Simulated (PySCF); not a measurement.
## C₈H₈N₂: excited-state calculation

- system: C₈H₈N₂
- method: TDDFT PBE0/def2-SVPD, vertical, IEF-PCM acetone (non-equilibrium linear response), core orbitals frozen in the response (PySCF 2.14.0)

The geometry comes from this level: PBE0-D3(BJ)/def2-SVP. It belongs to a series of runs on one base structure; here: solvent acetone.

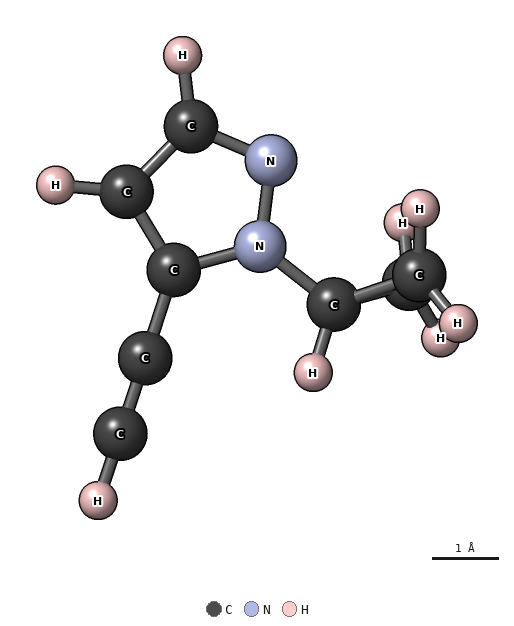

The input geometry (ball-and-stick view, seen on its broad side).

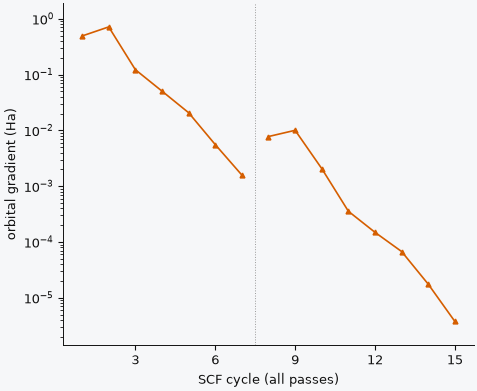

Convergence of the self-consistent field: orbital gradient against the SCF cycle. The dotted line marks the change from a coarse to the final integration grid. The first 7 cycles use a coarse grid, the final grid takes over at cycle 8, and the field converges after 15 cycles in all.

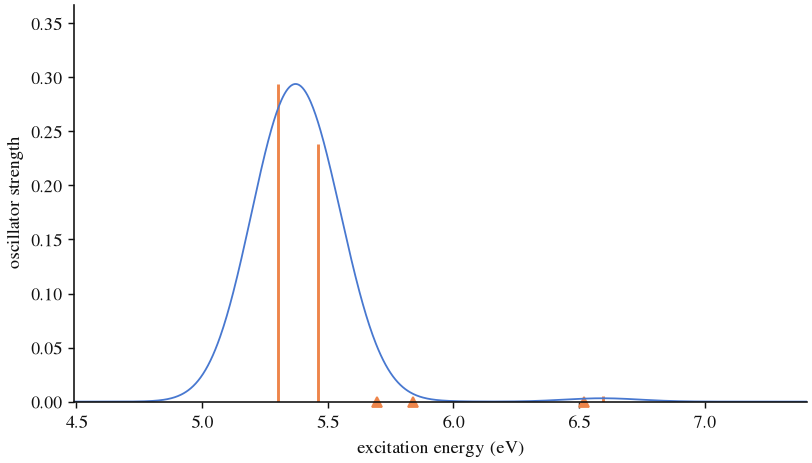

Computed excitations as sticks (degenerate states added up, dark ones marked on the axis), with a Gaussian envelope of 0.35 eV full width at half maximum, scaled to the tallest. Of the 6 states the lowest lies at 5.30 eV (f = 0.294); the strongest line is at 5.30 eV, or 234 nm (f = 0.294).

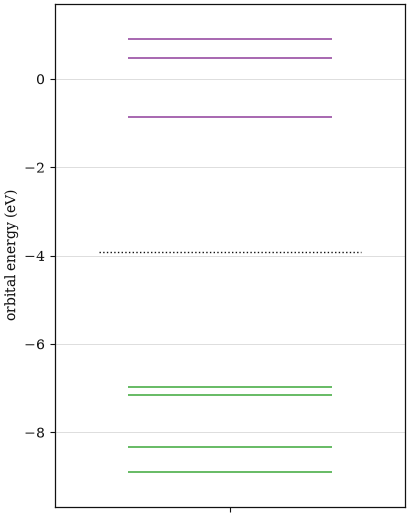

Orbital energies near the frontier; the dotted line parts filled from empty levels, and levels within 0.02 eV of each other stand side by side. Highest filled −6.97 eV, lowest empty −0.86 eV, 6.11 eV apart.

The input and output of the run follow.

## Input file
```
{"job": {"kind": "uv", "xc": "PBE0", "basis": "def2-SVPD", "solvent": "acetone", "nstates": 6, "ntriplets": 0}, "charge": 0, "multiplicity": 1}
C      2.081564     2.622795     0.344844
C      1.776527     1.450474     0.267252
C      1.427213     0.081695     0.177313
C      2.219406    -1.065099     0.189452
C      1.302602    -2.120178     0.068436
N      0.053545    -1.670660    -0.011836
N      0.136650    -0.353639     0.058023
C     -1.035608     0.464102    -0.029730
C     -2.341870    -0.079897     0.449103
C     -2.100570     0.108609    -1.020357
H      2.354767     3.659638     0.413132
H      3.301282    -1.102737     0.277551
H      1.497568    -3.191100     0.037066
H     -0.793770     1.514325     0.142815
H     -2.319977    -1.106653     0.821737
H     -3.015651     0.601686     0.974102
H     -2.602338     0.923220    -1.548599
H     -1.920549    -0.795224    -1.607669
```

The first line tells a small driver script what to run in PySCF; the rest is the geometry in Å.

Launch command:
```bash
OMP_NUM_THREADS=1 python <driver script> task.json out
```

## The program's output
```
coarse grid: 15776 points
cycle   1  E = -418.1687377849  dE =  1.861e+00  |g| = 4.917e-01  |ddm| = 1.206e+01
cycle   2  E = -418.1136645406  dE =  5.507e-02  |g| = 7.151e-01  |ddm| = 2.729e+00
cycle   3  E = -418.2250532651  dE = -1.114e-01  |g| = 1.225e-01  |ddm| = 1.352e+00
cycle   4  E = -418.2281940527  dE = -3.141e-03  |g| = 5.057e-02  |ddm| = 3.007e-01
cycle   5  E = -418.2287414250  dE = -5.474e-04  |g| = 2.074e-02  |ddm| = 1.139e-01
cycle   6  E = -418.2288385127  dE = -9.709e-05  |g| = 5.568e-03  |ddm| = 4.383e-02
cycle   7  E = -418.2288455893  dE = -7.077e-06  |g| = 1.582e-03  |ddm| = 1.293e-02
final grid: 154624 points
cycle   8  E = -418.2861569167  dE = -4.730e-05  |g| = 7.758e-03  |ddm| = 2.643e-01
cycle   9  E = -418.2861479754  dE =  8.941e-06  |g| = 1.003e-02  |ddm| = 4.849e-02
cycle  10  E = -418.2861717441  dE = -2.377e-05  |g| = 2.066e-03  |ddm| = 2.332e-02
cycle  11  E = -418.2861727775  dE = -1.033e-06  |g| = 3.552e-04  |ddm| = 4.545e-03
cycle  12  E = -418.2861728029  dE = -2.540e-08  |g| = 1.489e-04  |ddm| = 1.070e-03
cycle  13  E = -418.2861728075  dE = -4.525e-09  |g| = 6.739e-05  |ddm| = 3.719e-04
cycle  14  E = -418.2861728086  dE = -1.091e-09  |g| = 1.751e-05  |ddm| = 1.658e-04
cycle  15  E = -418.2861728086  dE = -7.537e-11  |g| = 3.760e-06  |ddm| = 4.825e-05
converged SCF energy = -418.2861728086

Static polarisability (au): isotropic 145.656, principal 96.930 151.802 188.236

Singlet excitations
state   eV       nm        f      main configurations
  1   5.3042    233.7   0.29385   H->L 0.80, H-1->L 0.13
  2   5.4636    226.9   0.23869   H-1->L 0.82, H->L 0.11
  3   5.6961    217.7   0.00089   H->L+1 0.57, H-2->L 0.31
  4   5.8412    212.3   0.00057   H-2->L 0.65, H->L+1 0.29
  5   6.5188    190.2   0.00015   H-1->L+1 0.89, H->L+1 0.10
  6   6.5951    188.0   0.00475   H-4->L 0.51, H-3->L 0.41
```

## Summary

```json
{"quantity": "outcome", "value": "converged"}
{"quantity": "total energy", "value": "−418.286173 hartree"}
{"quantity": "HOMO", "value": "−6.97 eV"}
{"quantity": "LUMO", "value": "−0.86 eV"}
{"quantity": "dipole moment", "value": "2.37 D"}
{"quantity": "mean polarisability", "value": "145.66 a.u."}
{"quantity": "lowest excitation", "value": "5.30 eV"}
{"quantity": "hardware", "value": "1 CPU thread, shared host"}
{"quantity": "wall time", "value": "41 s"}
{"quantity": "peak memory", "value": "1.1 GiB"}
```

Hardware: one thread of Intel Xeon 6975P-C. The machine was shared with other jobs.
